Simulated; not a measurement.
**SrBi2O6: a short molecular-dynamics run**

A trajectory of SrBi2O6, a distorted structure with 9 atoms that was not relaxed first: 40 steps of 1.5 fs at constant energy, with velocities drawn for 1200 K.

All numbers below are computed with an electronic-structure code (DFT PBE, plane waves, PAW, scalar-relativistic, no spin polarisation).

### Step 1. Starting point

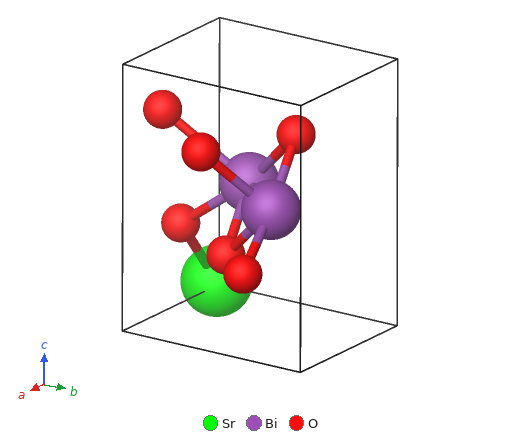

Start, viewed slightly off an axis; strontium green, bismuth purple, oxygen red. Each atom of the cell is drawn once.

Coordinates:

```xyz
9
Lattice="2.8393 4.8864 -0.0162 -2.7564 4.8386 -0.0466 0.0293 -0.0349 5.4184" Properties=species:S:1:pos:R:3 pbc="T T T"
Sr   -2.6585    4.7381    5.3652
Bi    0.0228    3.2671    2.5845
Bi    0.1305    6.3416    2.5714
O     0.7708    4.8370    1.4011
O     0.9704    7.8798    1.5559
O    -1.6164    6.5994    1.4693
O     1.6434    6.7607    3.8561
O    -0.6164    4.9480    3.8377
O     1.7419    2.9502    4.0500
```

### Step 2. The run

Input file input.yaml:

```yaml
crystal:
  lattice:
    - [2.83928, 4.886412, -0.016182]
    - [-2.756401, 4.838562, -0.046556]
    - [0.029274, -0.03491, 5.418427]
  atoms:
    - { symbol: Sr, position: [0.005565, 0.980832, 0.998618] }
    - { symbol: Bi, position: [0.334247, 0.341138, 0.480914] }
    - { symbol: Bi, position: [0.66489, 0.642655, 0.482073] }
    - { symbol: O, position: [0.626699, 0.368688, 0.263625] }
    - { symbol: O, position: [0.970401, 0.650668, 0.295639] }
    - { symbol: O, position: [0.380674, 0.981509, 0.280729] }
    - { symbol: O, position: [0.976016, 0.41676, 0.718159] }
    - { symbol: O, position: [0.390481, 0.633434, 0.714885] }
    - { symbol: O, position: [0.607419, 0.001704, 0.749276] }
kpoints:
  mp_grid: { grid: [3, 3, 3] }
magnetization:
  spin_polarized: false
scf:
  occupations: { method: cold, width: 0.15 }
hamiltonian:
  pseudopotentials: { kind: paw }
  xc: pbe
basis:
  ecutwfc: 420
md:
  timestep: 1.5
  n_steps: 40
  ensemble: nve
  temperature: 1200.0
  initial_velocities: maxwell_boltzmann
  seed: 626704
```

The run is started by

```bash
$ dft run input.yaml --threads 2 --pin off --max-ram 2560MiB --backend cpu --events-out ev --progress --plain --runs-dir out
```

Output:

```text
Warning: md: disabling space-group detection — thermal motion breaks the input geometry's symmetry, so no spatial operation reduces the k-mesh or symmetrises the density; time reversal is kept, so that k and −k are solved as one point where they differ and the mesh holds both, and exact exchange and, on two spinor components, a DFT+U term hold to it where the run has them: on two components no moment then forms, and a state that bears one, which a typed moment (crystal.atoms[].spin; refused beside efield: under a hybrid functional) reaches, can lie lower, under hf by electronvolts; crystal.symmetry.detect: false (a key that needs symmetry detection or time reversal refuses this as the deck is read) with time_reversal: false beside it drops time reversal too
Warning: RAYON_NUM_THREADS=2 ignored (pool sized by the plan → 2); use --threads N
Engine: dft, x86_64-unknown-linux-gnu
Pseudopotentials: kind: paw
Pseudopotential: Sr, paw, valence charge 10, recommended cutoff 420 eV (normal), Sr.paw
Pseudopotential: Bi, paw, valence charge 15, recommended cutoff 420 eV (normal), Bi.paw
Pseudopotential: O, paw, valence charge 6, recommended cutoff 420 eV (normal), O.paw
Functional definition: PBE
  parameter kappa = 0.804
  parameter beta = 0.06672455060314922
  exchange = pbe_x(kappa = kappa, mu = beta*pi^2/3)
  correlation = pbe_c(beta = beta)
Crystal: 9 atoms, lattice volume = 147.408 Å³
Basis set: ecut = 420 eV, 2883 PW (Γ), exchange–correlation on 80×80×80 points (8 copies of the dense FFT grid, shifted against one another)
Bands: 47, of which v1, the nominal top of the filled ones, is band 38 counted from 1 (37 counted from 0)
Symmetry: 1 space group operations
k-points: 14 of 27 (time reversal used)
Non-local potential: Sr, projectors of the file, l = 0: 3, l = 1: 2, l = 2: 2
Non-local potential: Bi, projectors of the file, l = 0: 2, l = 1: 2, l = 2: 2, l = 3: 2
Non-local potential: O, projectors of the file, l = 0: 2, l = 1: 2, l = 2: 1
PAW form: soft (Blöchl's): semilocal exchange-correlation on the pseudo side does not see the compensation charge
PAW one-centre angular grid: Sr, 110 points (default); XC on 64 Gauss nodes
PAW one-centre angular grid: Bi, 590 points (default); XC on 64 Gauss nodes
PAW one-centre angular grid: O, 110 points (default); XC on 64 Gauss nodes
Initial density: superposition of atomic densities (neutral atoms: chi_scale 0, normalization atom), corrected by the library's trained network
Initial wavefunctions: pseudopotential atomic-orbital guess
Functional: x = pbe(κ = 0.804, μ = 0.2195149727645171), c = pbe(β = 0.06672455060314922)
SCF iter   1: F=—  HF=-31738.151202 eV  |F-HF|=—  |Δ(HF+E_count)|=         —  Δρ=4.52e-3  dr2=3.26e-2  ethr=1.77e-3  ⟨swp⟩=8.0  Hψ=3147  notcnv=0  defer=10
preconditioner: auto → Resta (q_TF=auto, 2.443 Å⁻¹)  ε∞=3.3  [insulator: Δε(μ)=0.668 eV  Ē_g=17.245 eV  σ=0.150 eV  W_gap=1.00  n_scr=28 (ndim 8)  ℏωp=26.3 eV  f_vac=0.113  D(μ)=0.00/eV (n_scr^D=0)  ε∞_Penn≈3.3]
SCF iter   2: F=—  HF=-31738.130376 eV  |F-HF|=—  |Δ(HF+E_count)|=   5.19e-3  S|Δr|=   4.55e-2  Δρ=4.32e-3  dr2=2.07e-2  ethr=4.28e-5  ⟨swp⟩=2.0  Hψ=1078  notcnv=0  defer=11
SCF iter   3: F=—  HF=-31738.145023 eV  |F-HF|=—  |Δ(HF+E_count)|=   2.74e-3  S|Δr|=   3.04e-2  Δρ=1.44e-3  dr2=2.09e-3  ethr=2.72e-5  ⟨swp⟩=2.0  Hψ=726  notcnv=0  defer=11
SCF iter   4: F=—  HF=-31738.141108 eV  |F-HF|=—  |Δ(HF+E_count)|=   2.68e-4  S|Δr|=   7.35e-3  Δρ=9.18e-4  dr2=1.09e-3  ethr=2.75e-6  ⟨swp⟩=2.0  Hψ=831  notcnv=0  defer=11
SCF iter   5: F=—  HF=-31738.140928 eV  |F-HF|=—  |Δ(HF+E_count)|=   6.82e-5  S|Δr|=   2.00e-4  Δρ=2.26e-4  dr2=7.85e-5  ethr=1.44e-6  ⟨swp⟩=2.1  Hψ=779  notcnv=0  defer=11
SCF iter   6: F=—  HF=-31738.140454 eV  |F-HF|=—  |Δ(HF+E_count)|=   1.90e-5  S|Δr|=   8.59e-4  Δρ=1.25e-4  dr2=2.13e-5  ethr=1.03e-7  ⟨swp⟩=2.0  Hψ=833  notcnv=0  defer=11
SCF iter   7: F=—  HF=-31738.140356 eV  |F-HF|=—  |Δ(HF+E_count)|=   1.14e-5  S|Δr|=   1.90e-4  Δρ=8.86e-5  dr2=1.21e-5  ethr=2.80e-8  ⟨swp⟩=2.0  Hψ=836  notcnv=0  defer=11
SCF iter   8: F=—  HF=-31738.140269 eV  |F-HF|=—  |Δ(HF+E_count)|=   1.15e-5  S|Δr|=   1.32e-4  Δρ=3.64e-5  dr2=2.03e-6  ethr=1.59e-8  ⟨swp⟩=2.0  Hψ=829  notcnv=0  defer=11
SCF iter   9: F=—  HF=-31738.140285 eV  |F-HF|=—  |Δ(HF+E_count)|=   5.44e-6  S|Δr|=   1.85e-5  Δρ=1.22e-5  dr2=2.29e-7  ethr=2.68e-9  ⟨swp⟩=2.0  Hψ=798  notcnv=0  defer=11
SCF iter  10: F=—  HF=-31738.140290 eV  |F-HF|=—  |Δ(HF+E_count)|=   5.85e-8  S|Δr|=   9.89e-6  Δρ=1.07e-5  dr2=1.67e-7  ethr=3.01e-10  ⟨swp⟩=2.0  Hψ=904  notcnv=0  defer=11
SCF iter  11: F=—  HF=-31738.140283 eV  |F-HF|=—  |Δ(HF+E_count)|=   1.98e-8  S|Δr|=   1.34e-5  Δρ=3.02e-6  dr2=1.65e-8  ethr=2.20e-10  ⟨swp⟩=2.0  Hψ=821  notcnv=0  defer=11
SCF iter  12: F=-31738.140299 eV  HF=-31738.140299 eV  |F-HF|=1.82e-11  |Δ(HF+E_count)|=   1.21e-7  S|Δr|=   2.80e-5  Δρ=1.67e-6  dr2=4.09e-9  ethr=1.18e-11  ⟨swp⟩=5.0  Hψ=2311  notcnv=0
Mixer restart at iter 12: flushing history
SCF iter  13: F=—  HF=-31738.159426 eV  |F-HF|=—  |Δ(HF+E_count)|=         —  Δρ=7.41e-5  dr2=8.88e-6  ethr=5.39e-12  ⟨swp⟩=2.0  Hψ=810  notcnv=0  defer=19
SCF iter  14: F=—  HF=-31738.159426 eV  |F-HF|=—  |Δ(HF+E_count)|=   1.74e-7  S|Δr|=   9.90e-8  Δρ=9.86e-5  dr2=1.31e-5  ethr=5.39e-12  ⟨swp⟩=5.1  Hψ=2250  notcnv=0  defer=19
SCF iter  15: F=—  HF=-31738.159424 eV  |F-HF|=—  |Δ(HF+E_count)|=   1.85e-6  S|Δr|=   4.46e-8  Δρ=2.07e-5  dr2=3.97e-7  ethr=5.39e-12  ⟨swp⟩=4.6  Hψ=1761  notcnv=0  defer=19
SCF iter  16: F=—  HF=-31738.159424 eV  |F-HF|=—  |Δ(HF+E_count)|=   7.43e-8  S|Δr|=  7.69e-10  Δρ=1.07e-5  dr2=1.34e-7  ethr=5.39e-12  ⟨swp⟩=3.8  Hψ=1613  notcnv=0  defer=19
SCF iter  17: F=—  HF=-31738.159424 eV  |F-HF|=—  |Δ(HF+E_count)|=   1.50e-8  S|Δr|=   2.65e-9  Δρ=4.31e-6  dr2=2.81e-8  ethr=5.39e-12  ⟨swp⟩=3.0  Hψ=1320  notcnv=0  defer=19
SCF iter  18: F=-31738.159424 eV  HF=-31738.159424 eV  |F-HF|=1.08e-9  |Δ(HF+E_count)|=   1.95e-9  S|Δr|=  1.22e-10  Δρ=1.72e-6  dr2=4.86e-9  ethr=5.39e-12  ⟨swp⟩=3.0  Hψ=2445  notcnv=0
SCF 1 converged in 18 iterations: F = -31738.159424 eV  dr2 = 4.86e-9
md step     0: t =     0.00 fs  T =  1200.0 K  F+E_penalty+E_count = -31738.15942442 eV  E_kin = 1.240896 eV  conserved = -31736.91852843 eV  (18 SCF iters)
Initial density: handed on by an earlier stage of this run
Initial wavefunctions: those handed on with the density
iter 1 solved again at ethr=5.03e-6 eV; its pass at ethr=3.10e-3 eV (dr2=3.82e-3 eV) is discarded
SCF iter   1: F=—  HF=-31738.236326 eV  |F-HF|=—  |Δ(HF+E_count)|=         —  Δρ=3.12e-3  dr2=3.65e-3  ethr=5.03e-6  ⟨swp⟩=2.5  Hψ=3793  notcnv=0
preconditioner: auto → Resta (q_TF=auto, 2.443 Å⁻¹)  ε∞=3.3  [insulator: Δε(μ)=0.634 eV  Ē_g=17.271 eV  σ=0.150 eV  W_gap=0.99  n_scr=28 (ndim 8)  ℏωp=26.3 eV  f_vac=0.113  D(μ)=0.00/eV (n_scr^D=0)  ε∞_Penn≈3.3]
SCF iter   2: F=—  HF=-31738.234241 eV  |F-HF|=—  |Δ(HF+E_count)|=   1.20e-4  S|Δr|=   3.43e-3  Δρ=1.57e-3  dr2=1.11e-3  ethr=4.80e-6  ⟨swp⟩=2.3  Hψ=844  notcnv=0
SCF iter   3: F=—  HF=-31738.236519 eV  |F-HF|=—  |Δ(HF+E_count)|=   1.07e-4  S|Δr|=   3.80e-3  Δρ=9.38e-4  dr2=9.75e-4  ethr=1.46e-6  ⟨swp⟩=2.0  Hψ=958  notcnv=0
SCF iter   4: F=—  HF=-31738.234623 eV  |F-HF|=—  |Δ(HF+E_count)|=   6.09e-5  S|Δr|=   3.22e-3  Δρ=3.24e-4  dr2=1.44e-4  ethr=1.28e-6  ⟨swp⟩=2.0  Hψ=715  notcnv=0
SCF iter   5: F=—  HF=-31738.235034 eV  |F-HF|=—  |Δ(HF+E_count)|=   1.69e-5  S|Δr|=   7.51e-4  Δρ=8.73e-5  dr2=1.05e-5  ethr=1.89e-7  ⟨swp⟩=2.0  Hψ=805  notcnv=0
SCF iter   6: F=—  HF=-31738.234995 eV  |F-HF|=—  |Δ(HF+E_count)|=   3.99e-6  S|Δr|=   6.12e-5  Δρ=5.01e-5  dr2=2.95e-6  ethr=1.38e-8  ⟨swp⟩=2.0  Hψ=879  notcnv=0
SCF iter   7: F=—  HF=-31738.235022 eV  |F-HF|=—  |Δ(HF+E_count)|=   2.23e-6  S|Δr|=   4.32e-5  Δρ=1.82e-5  dr2=3.46e-7  ethr=3.88e-9  ⟨swp⟩=2.0  Hψ=884  notcnv=0
SCF iter   8: F=—  HF=-31738.235009 eV  |F-HF|=—  |Δ(HF+E_count)|=   3.46e-7  S|Δr|=   2.35e-5  Δρ=1.81e-5  dr2=4.75e-7  ethr=4.56e-10  ⟨swp⟩=2.0  Hψ=999  notcnv=0
SCF iter   9: F=—  HF=-31738.235017 eV  |F-HF|=—  |Δ(HF+E_count)|=   4.47e-8  S|Δr|=   1.37e-5  Δρ=2.77e-6  dr2=9.18e-9  ethr=4.56e-10  ⟨swp⟩=2.0  Hψ=822  notcnv=0
SCF iter  10: F=-31738.235014 eV  HF=-31738.235014 eV  |F-HF|=1.36e-9  |Δ(HF+E_count)|=   2.37e-8  S|Δr|=   3.72e-6  Δρ=1.89e-6  dr2=4.98e-9  ethr=1.18e-11  ⟨swp⟩=5.0  Hψ=2377  notcnv=0
Mixer restart at iter 10: flushing history
SCF iter  11: F=—  HF=-31738.245560 eV  |F-HF|=—  |Δ(HF+E_count)|=         —  Δρ=4.08e-5  dr2=2.69e-6  ethr=6.55e-12  ⟨swp⟩=2.0  Hψ=1003  notcnv=0
SCF iter  12: F=—  HF=-31738.245560 eV  |F-HF|=—  |Δ(HF+E_count)|=   1.58e-7  S|Δr|=   5.62e-8  Δρ=5.81e-5  dr2=4.64e-6  ethr=6.55e-12  ⟨swp⟩=5.0  Hψ=1860  notcnv=0
SCF iter  13: F=—  HF=-31738.245559 eV  |F-HF|=—  |Δ(HF+E_count)|=   6.55e-7  S|Δr|=   3.24e-8  Δρ=1.13e-5  dr2=2.14e-7  ethr=6.55e-12  ⟨swp⟩=4.8  Hψ=1672  notcnv=0
SCF iter  14: F=—  HF=-31738.245559 eV  |F-HF|=—  |Δ(HF+E_count)|=   3.25e-8  S|Δr|=   5.36e-9  Δρ=5.78e-6  dr2=3.98e-8  ethr=6.55e-12  ⟨swp⟩=3.0  Hψ=1398  notcnv=0
SCF iter  15: F=-31738.245559 eV  HF=-31738.245559 eV  |F-HF|=2.72e-9  |Δ(HF+E_count)|=   5.22e-9  S|Δr|=   1.67e-9  Δρ=2.12e-6  dr2=7.23e-9  ethr=6.55e-12  ⟨swp⟩=3.0  Hψ=2531  notcnv=0
SCF 2 converged in 15 iterations: F = -31738.245559 eV  dr2 = 7.23e-9
md step     1: t =     1.50 fs  T =  1282.9 K  F+E_penalty+E_count = -31738.24555961 eV  E_kin = 1.326652 eV  conserved = -31736.91890756 eV  (15 SCF iters)
iter 1 solved again at ethr=4.69e-6 eV; its pass at ethr=3.10e-3 eV (dr2=3.56e-3 eV) is discarded
SCF iter   1: F=—  HF=-31738.323586 eV  |F-HF|=—  |Δ(HF+E_count)|=         —  Δρ=3.20e-3  dr2=3.66e-3  ethr=4.69e-6  ⟨swp⟩=2.1  Hψ=3818  notcnv=0
preconditioner: auto → Resta (q_TF=auto, 2.443 Å⁻¹)  ε∞=3.3  [insulator: Δε(μ)=0.680 eV  Ē_g=17.294 eV  σ=0.150 eV  W_gap=1.00  n_scr=28 (ndim 8)  ℏωp=26.3 eV  f_vac=0.114  D(μ)=0.00/eV (n_scr^D=0)  ε∞_Penn≈3.3]
```

[end of part 1 of 2]

The run behind this (9 atoms in its input) needed 1.8 min of wall time on 2 threads of Intel Xeon 6975P-C (Granite Rapids), with a peak memory of 0.51 GiB. The host was shared with other jobs. The program was a development build.
